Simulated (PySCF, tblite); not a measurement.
# C4H5N: Lewis adducts, NMR shifts

Aim: compute the Lewis adducts, NMR shifts of C4H5N (`C#CCN=C`).

Computed with tblite 0.8.0 and PySCF 2.14.0 and routines of our own; the level stands in each step. Atoms count from 0.

## Step 1: The system as given

10 atoms, charge 0, multiplicity 1; geometry from: start built from the parent or by distance geometry.

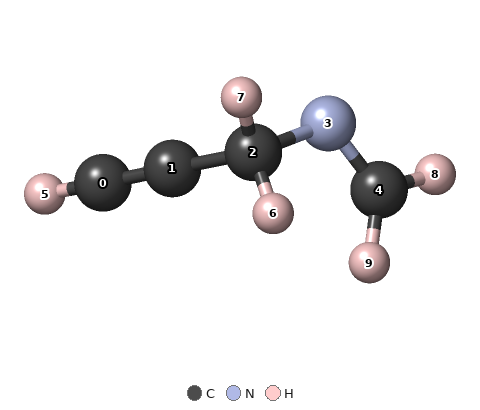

The starting geometry (carbon dark grey, nitrogen light blue, hydrogen pink).

## Step 2: Geometry optimisation with GFN2-xTB

Job settings and geometry (Å):

```
{"job": {"kind": "relax", "xc": "GFN2-xTB", "basis": "xTB"}, "charge": 0, "multiplicity": 1}
C      2.141300    -0.174800    -0.992000
C      1.156800    -0.422700    -0.333600
C      0.017300    -0.760600     0.519900
N     -1.189900    -0.295800    -0.236700
C     -1.573100     0.879500     0.074000
H      2.958200     0.058700    -1.603700
H      0.078800    -0.285100     1.497100
H     -0.057200    -1.825400     0.680100
H     -2.447300     1.296000    -0.440300
H     -1.067100     1.539500     0.790200
```

The run is started by

```console
$ OMP_NUM_THREADS=1 python redox_run.py task.json out
```

One launch serves the whole session: the jobs run in the order shown.

What it wrote:

```text
step      E/eV     max force
  0    -378.57938    2.102
  1    -378.60809    3.517
  2    -378.65435    1.667
  3    -378.67317    1.242
  4    -378.68782    0.343
  5    -378.69413    0.240
  6    -378.70329    0.311
  7    -378.70645    0.161
  8    -378.70831    0.123
  9    -378.70991    0.187
 10    -378.71158    0.200
 11    -378.71329    0.143
 12    -378.71489    0.101
 13    -378.71613    0.105
 14    -378.71690    0.100
 15    -378.71730    0.052
 16    -378.71749    0.033
 17    -378.71763    0.045
 18    -378.71779    0.059
 19    -378.71800    0.057
 20    -378.71824    0.043
 21    -378.71848    0.049
 22    -378.71872    0.049
 23    -378.71902    0.060
 24    -378.71949    0.070
 25    -378.72027    0.099
 26    -378.72135    0.140
 27    -378.72261    0.169
 28    -378.72415    0.140
 29    -378.72575    0.113
 30    -378.72752    0.106
 31    -378.72910    0.091
 32    -378.73014    0.160
 33    -378.73013    0.248
 34    -378.73155    0.091
 35    -378.73210    0.066
 36    -378.73276    0.066
 37    -378.73305    0.044
 38    -378.73334    0.041
 39    -378.73363    0.045
 40    -378.73403    0.046
 41    -378.73439    0.088
 42    -378.73470    0.052
 43    -378.73501    0.043
 44    -378.73518    0.036
 45    -378.73538    0.034
 46    -378.73554    0.030
 47    -378.73565    0.028
 48    -378.73573    0.035
 49    -378.73586    0.044
 50    -378.73604    0.051
 51    -378.73624    0.045
 52    -378.73635    0.026
 53    -378.73639    0.021
 54    -378.73644    0.015
 55    -378.73648    0.023
 56    -378.73653    0.026
 57    -378.73656    0.024
 58    -378.73659    0.018
 59    -378.73661    0.013
 60    -378.73665    0.014
 61    -378.73667    0.011
 62    -378.73667    0.005
```

Step by step: (not every step is listed)

```csv
step,energy from step 0 (eV),largest force (eV/Å)
0,0.0000,2.1020
1,-0.0287,3.5166
2,-0.0750,1.6673
3,-0.0938,1.2416
4,-0.1084,0.3432
5,-0.1147,0.2402
6,-0.1239,0.3114
7,-0.1271,0.1605
8,-0.1289,0.1228
12,-0.1355,0.1014
16,-0.1381,0.0329
20,-0.1389,0.0426
24,-0.1401,0.0697
28,-0.1448,0.1404
32,-0.1508,0.1603
36,-0.1534,0.0664
40,-0.1547,0.0463
44,-0.1558,0.0357
48,-0.1563,0.0352
52,-0.1570,0.0263
56,-0.1572,0.0261
57,-0.1572,0.0244
58,-0.1572,0.0184
59,-0.1572,0.0127
60,-0.1573,0.0137
61,-0.1573,0.0108
62,-0.1573,0.0055
```

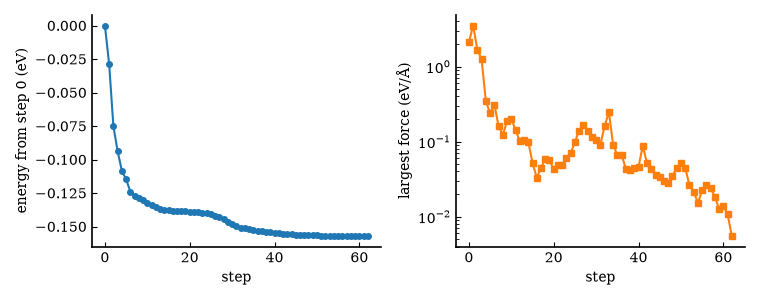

Energy and force, step by step.

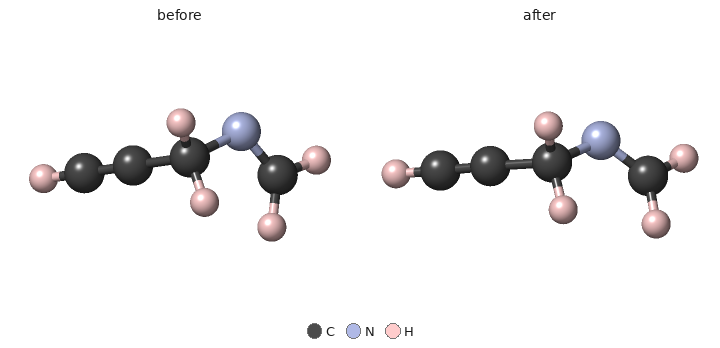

Before and after, at one scale.

Distances of close pairs at the start and the end, largest changes first:

```csv
bond,before (Å),after (Å),change (Å)
C2–N3,1.499,1.439,-0.060
N3–C4,1.275,1.248,-0.026
C2–H7,1.079,1.097,+0.017
C2–H6,1.088,1.105,+0.017
C4–H8,1.096,1.080,-0.016
C0–C1,1.210,1.196,-0.014
C1–C2,1.463,1.453,-0.010
C0–H5,1.047,1.049,+0.002
```

The end geometry stands in the next job.

## Step 3: Infrared spectrum with GFN2-xTB

Job settings and geometry (Å):

```
{"job": {"kind": "ir", "xc": "GFN2-xTB", "basis": "xTB"}, "charge": 0, "multiplicity": 1}
C      2.257718    -0.314496    -1.028762
C      1.273349    -0.472493    -0.367878
C      0.067106    -0.611782     0.429907
N     -1.059134    -0.094811    -0.301273
C     -1.708289     0.871734     0.149367
H      3.128304    -0.200655    -1.602443
H      0.215968    -0.109066     1.403158
H     -0.117558    -1.679460     0.598505
H     -2.545590     1.240556    -0.424522
H     -1.494107     1.379781     1.098887
```

What it wrote:

```text
mode    cm-1     km/mol
  1      74.9      6.31
  2     186.7      5.58
  3     289.2      0.45
  4     420.3      6.10
  5     450.6      1.27
  6     638.6     22.99
  7     655.0     17.22
  8     704.9      4.30
  9     961.4      7.16
 10     973.3      0.68
 11     988.9      8.50
 12    1034.7     13.43
 13    1132.3      7.98
 14    1199.2     16.78
 15    1292.4      5.13
 16    1416.8      4.79
 17    1423.8      2.33
 18    1762.0     27.65
 19    2293.6     10.09
 20    2798.8     62.10
 21    2849.5    135.45
 22    2919.6     19.36
 23    3076.6     30.17
 24    3398.7      5.63
ZPE 197.036  H(298)-E 214.712  G(298)-E 122.255 kJ/mol  S 310.10 J/(mol K)
```

Which atoms move in the most intense modes:

| cm⁻¹ | km/mol | atoms |
| --- | --- | --- |
| 639 | 23.0 | H5 84 %, C0 12 % |
| 655 | 17.2 | H5 71 %, C0 11 % |
| 1199 | 16.8 | H7 35 %, N3 17 %, H6 13 %, H8 10 % |
| 1762 | 27.6 | C4 50 %, N3 47 % |
| 2799 | 62.1 | H6 93 % |
| 2850 | 135.4 | H9 93 % |
| 2920 | 19.4 | H7 93 % |
| 3077 | 30.2 | H8 93 % |

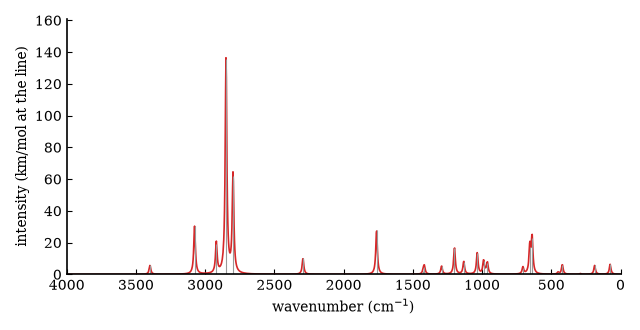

The infrared spectrum from these modes, unscaled. Lines are broadened to a width of 14 cm⁻¹ (Lorentzian).

## Step 4: Optimising the geometry at BP86-D3(BJ)/def2-SVP

Settings changed since step 3:

```diff
@@ -1,2 +1,2 @@
-{"job": {"kind": "ir", "xc": "GFN2-xTB", "basis": "xTB"}, "charge": 0, "multiplicity": 1}
+{"job": {"xc": "BP86", "basis": "def2-SVP", "d3": "d3bj", "grid": 1, "kind": "geom"}, "charge": 0, "multiplicity": 1}
 C      2.257718    -0.314496    -1.028762
```

What it wrote:

```text
step   0  E = -209.92157143  max force = 0.032927
step   1  E = -209.92682193  max force = 0.005220
step   2  E = -209.92690946  max force = 0.000338
step   3  E = -209.92692365  max force = 0.000618
step   4  E = -209.92692906  max force = 0.000377
optimisation converged
```

Run time: 27 s. Hardware: 1 thread of Arm Neoverse N1, shared host; peak memory 0.37 GiB.

Along the way:

```
step  energy from step 0 (eV)  largest force component (eV/Å)
   0                   0.0000                          1.6932
   1                  -0.1429                          0.2684
   2                  -0.1453                          0.0174
   3                  -0.1456                          0.0318
   4                  -0.1458                          0.0194
```

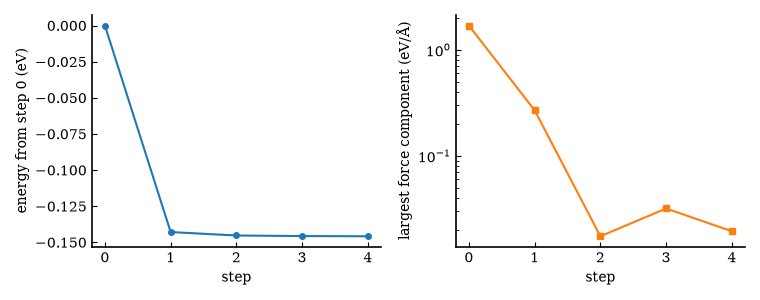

Energy and largest force along the relaxation.

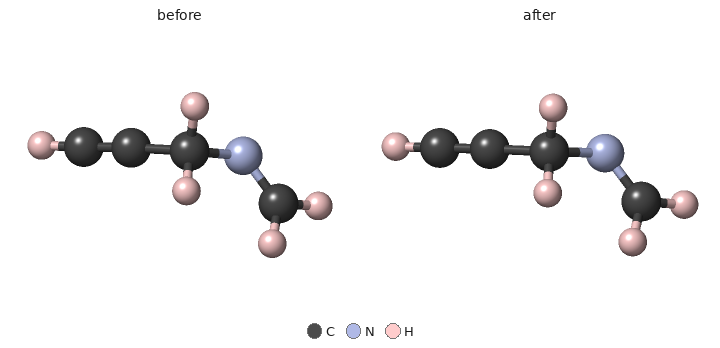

Before and after, at one scale.

Close pairs (by a distance rule), those that changed most:

```csv
bond,before (Å),after (Å),change (Å)
C0–H5,1.049,1.081,+0.032
C4–H8,1.080,1.109,+0.028
C2–N3,1.439,1.467,+0.028
N3–C4,1.248,1.275,+0.027
C0–C1,1.196,1.222,+0.026
C4–H9,1.098,1.120,+0.022
C2–H7,1.097,1.115,+0.018
C2–H6,1.105,1.122,+0.017
```

The end geometry stands in the next job.

```
                         at the end point                 value
  point group (found at 0.08 Å tolerance)                    C1
rotational constants (GHz, main isotopes)  19.839, 2.723, 2.588
                        dipole moment (D)                  1.54
```

## Step 5: Harmonic vibrations (C₄H₅N): BP86-D3(BJ)/def2-SVP

Job settings and geometry (Å):

```
{"job": {"xc": "BP86", "basis": "def2-SVP", "d3": "d3bj", "grid": 2, "kind": "hessian"}, "charge": 0, "multiplicity": 1}
C      2.339775    -0.306779    -1.017176
C      1.305753    -0.443626    -0.380099
C      0.071988    -0.583914     0.399846
N     -1.102573    -0.130820    -0.353763
C     -1.771508     0.830420     0.150633
H      3.251280    -0.192441    -1.587331
H      0.191657    -0.050495     1.379930
H     -0.078821    -1.662298     0.637529
H     -2.670220     1.202266    -0.381192
H     -1.507662     1.335689     1.115287
```

What it wrote:

```text
coarse grid: 8512 points
cycle   1  E = -209.8384303097  dE =  3.618e-01  |g| = 4.126e-01  |ddm| = 3.507e+00
cycle   2  E = -209.7767974867  dE =  6.163e-02  |g| = 6.361e-01  |ddm| = 1.311e+00
cycle   3  E = -209.8706328979  dE = -9.384e-02  |g| = 2.652e-01  |ddm| = 8.822e-01
cycle   4  E = -209.8870405861  dE = -1.641e-02  |g| = 3.691e-02  |ddm| = 2.251e-01
cycle   5  E = -209.8871326445  dE = -9.206e-05  |g| = 3.195e-02  |ddm| = 5.338e-02
cycle   6  E = -209.8873883149  dE = -2.557e-04  |g| = 8.727e-03  |ddm| = 3.104e-02
cycle   7  E = -209.8874070909  dE = -1.878e-05  |g| = 2.047e-03  |ddm| = 9.039e-03
cycle   8  E = -209.8874081466  dE = -1.056e-06  |g| = 3.374e-04  |ddm| = 2.314e-03
final grid: 82688 points
cycle   9  E = -209.9269337952  dE = -1.809e-05  |g| = 3.446e-03  |ddm| = 2.423e-02
cycle  10  E = -209.9269223133  dE =  1.148e-05  |g| = 7.538e-03  |ddm| = 1.048e-02
cycle  11  E = -209.9269359224  dE = -1.361e-05  |g| = 2.026e-03  |ddm| = 7.622e-03
cycle  12  E = -209.9269368245  dE = -9.021e-07  |g| = 4.111e-04  |ddm| = 1.689e-03
cycle  13  E = -209.9269368520  dE = -2.750e-08  |g| = 2.654e-04  |ddm| = 5.365e-04
cycle  14  E = -209.9269368700  dE = -1.793e-08  |g| = 3.643e-05  |ddm| = 2.180e-04
cycle  15  E = -209.9269368703  dE = -3.286e-10  |g| = 7.689e-06  |ddm| = 4.688e-05
cycle  16  E = -209.9269368703  dE = -1.501e-11  |g| = 1.902e-06  |ddm| = 1.049e-05
converged SCF energy = -209.9269368703

mode    cm-1
  1      86.7
  2     207.1
  3     321.2
  4     435.4
  5     492.3
  6     627.0
  7     663.2
  8     698.8
  9     925.7
 10     960.6
 11     986.1
 12    1015.3
 13    1152.8
 14    1193.9
 15    1299.4
 16    1388.0
 17    1424.9
 18    1696.4
 19    2165.2
 20    2853.5
 21    2888.4
 22    2961.9
 23    3057.8
 24    3399.4
ZPE 196.793  H(298)-E 214.136  G(298)-E 122.310 kJ/mol  S 307.99 J/(mol K)
```

Wall time 2 min (1 thread of Arm Neoverse N1, shared host); peak memory 1.4 GiB.

Zero-point energy 196.79 kJ/mol (xTB gave 197.04).

## Step 6: Optimising the geometry at BP86-D3(BJ)/def2-SVP

This step treats CH₃−, `[CH3-]`.

Job settings and geometry (Å):

```
{"job": {"xc": "BP86", "basis": "def2-SVP", "d3": "d3bj", "grid": 1, "kind": "geom"}, "charge": -1, "multiplicity": 1}
C      0.011892     0.008874     0.369951
H      1.020904    -0.134785    -0.154118
H     -0.622212    -0.813711    -0.114189
H     -0.390116     0.949167    -0.147352
```

What it wrote:

```text
step   0  E = -39.77744106  max force = 0.009421
step   1  E = -39.77799024  max force = 0.004078
step   2  E = -39.77813486  max force = 0.000460
step   3  E = -39.77813527  max force = 0.000222
optimisation converged
```

Run time: 1.6 s. Hardware: 1 thread of Arm Neoverse N1, shared host; peak memory 0.53 GiB.

Step by step:

| step | energy from step 0 (eV) | largest force component (eV/Å) |
| --- | --- | --- |
| 0 | 0.0000 | 0.4844 |
| 1 | -0.0149 | 0.2097 |
| 2 | -0.0189 | 0.0237 |
| 3 | -0.0189 | 0.0114 |

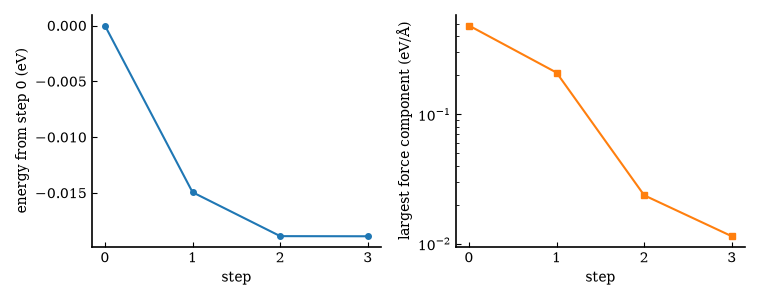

Energy and force, step by step.

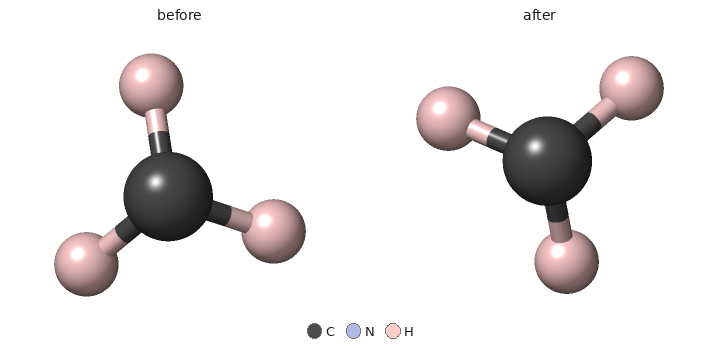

Before and after, at one scale.

Close pairs (by a distance rule), those that changed most:

```csv
bond,before (Å),after (Å),change (Å)
C0–H3,1.146,1.152,+0.006
C0–H1,1.146,1.152,+0.006
C0–H2,1.146,1.152,+0.006
```

The next job starts from the end point, and lists it.

```
                         at the end point                value
  point group (found at 0.08 Å tolerance)                  C3v
rotational constants (GHz, main isotopes)  220.1, 220.0, 166.3
```

## Step 7: Harmonic vibrations (CH3−): BP86-D3(BJ)/def2-SVP

Job settings and geometry (Å):

```
{"job": {"xc": "BP86", "basis": "def2-SVP", "d3": "d3bj", "grid": 2, "kind": "hessian"}, "charge": -1, "multiplicity": 1}
C     -0.001590     0.006928     0.413996
H      0.625869     0.789533    -0.152257
H      0.380713    -0.929469    -0.136546
H     -0.984903     0.141893    -0.170756
```

What it wrote:

```text
coarse grid: 2952 points
cycle   1  E = -39.6438574705  dE = -7.300e-02  |g| = 6.234e-01  |ddm| = 1.663e+00
cycle   2  E = -39.2952041679  dE =  3.487e-01  |g| = 1.107e+00  |ddm| = 1.045e+01
cycle   3  E = -39.7681782880  dE = -4.730e-01  |g| = 7.002e-02  |ddm| = 9.680e+00
cycle   4  E = -39.7703520257  dE = -2.174e-03  |g| = 8.910e-03  |ddm| = 3.685e-01
cycle   5  E = -39.7703809003  dE = -2.887e-05  |g| = 1.934e-03  |ddm| = 1.876e-02
cycle   6  E = -39.7703819866  dE = -1.086e-06  |g| = 1.830e-04  |ddm| = 3.195e-03
final grid: 27328 points
cycle   7  E = -39.7781332342  dE = -3.128e-06  |g| = 4.514e-04  |ddm| = 7.918e-03
cycle   8  E = -39.7781330979  dE =  1.363e-07  |g| = 6.600e-04  |ddm| = 2.969e-03
cycle   9  E = -39.7781332933  dE = -1.955e-07  |g| = 1.159e-04  |ddm| = 1.888e-03
cycle  10  E = -39.7781332627  dE =  3.059e-08  |g| = 1.543e-05  |ddm| = 2.498e-04
cycle  11  E = -39.7781332628  dE = -7.625e-11  |g| = 2.933e-06  |ddm| = 4.052e-05
converged SCF energy = -39.7781332628

mode    cm-1
  1    1072.7
  2    1409.2
  3    1409.5
  4    2599.3
  5    2624.2
  6    2626.6
ZPE 70.230  H(298)-E 80.256  G(298)-E 22.414 kJ/mol  S 194.01 J/(mol K)
```

It took 3.8 s on 1 thread of Arm Neoverse N1, shared host; peak memory 0.53 GiB.

Zero-point energy 70.23 kJ/mol (xTB gave 69.80).

## Step 8: Single point (C₄H₅N): wB97X-D3(BJ)/ma-def2-SVP

Geometry: BP86-D3(BJ)/def2-SVP.

Job settings and geometry (Å):

```
{"job": {"kind": "sp", "xc": "wB97X", "basis": "ma-def2-SVP", "d3": "d3bj", "grid": 2}, "charge": 0, "multiplicity": 1}
C      2.339775    -0.306779    -1.017176
C      1.305753    -0.443626    -0.380099
C      0.071988    -0.583914     0.399846
N     -1.102573    -0.130820    -0.353763
C     -1.771508     0.830420     0.150633
H      3.251280    -0.192441    -1.587331
H      0.191657    -0.050495     1.379930
H     -0.078821    -1.662298     0.637529
H     -2.670220     1.202266    -0.381192
H     -1.507662     1.335689     1.115287
```

What it wrote:

```text
coarse grid: 8512 points
cycle   1  E = -209.9538439726  dE =  5.491e-01  |g| = 3.702e-01  |ddm| = 4.087e+00
cycle   2  E = -209.9720728602  dE = -1.823e-02  |g| = 3.234e-01  |ddm| = 1.084e+00
cycle   3  E = -209.9935374184  dE = -2.146e-02  |g| = 6.165e-02  |ddm| = 4.483e-01
cycle   4  E = -209.9944150702  dE = -8.777e-04  |g| = 2.548e-02  |ddm| = 1.195e-01
cycle   5  E = -209.9945789435  dE = -1.639e-04  |g| = 4.156e-03  |ddm| = 5.821e-02
cycle   6  E = -209.9945851402  dE = -6.197e-06  |g| = 2.871e-03  |ddm| = 1.457e-02
final grid: 82688 points
cycle   7  E = -210.0159817755  dE = -7.065e-06  |g| = 3.514e-03  |ddm| = 3.181e-02
cycle   8  E = -210.0159798095  dE =  1.966e-06  |g| = 4.569e-03  |ddm| = 8.854e-03
cycle   9  E = -210.0159847176  dE = -4.908e-06  |g| = 2.548e-04  |ddm| = 4.496e-03
cycle  10  E = -210.0159847365  dE = -1.897e-08  |g| = 9.049e-05  |ddm| = 6.429e-04
cycle  11  E = -210.0159847397  dE = -3.182e-09  |g| = 2.625e-05  |ddm| = 3.297e-04
converged SCF energy = -210.0159847397
```

It took 5.3 s on 1 thread of Arm Neoverse N1, shared host; peak memory 0.54 GiB.

[end of part 1 of 4]
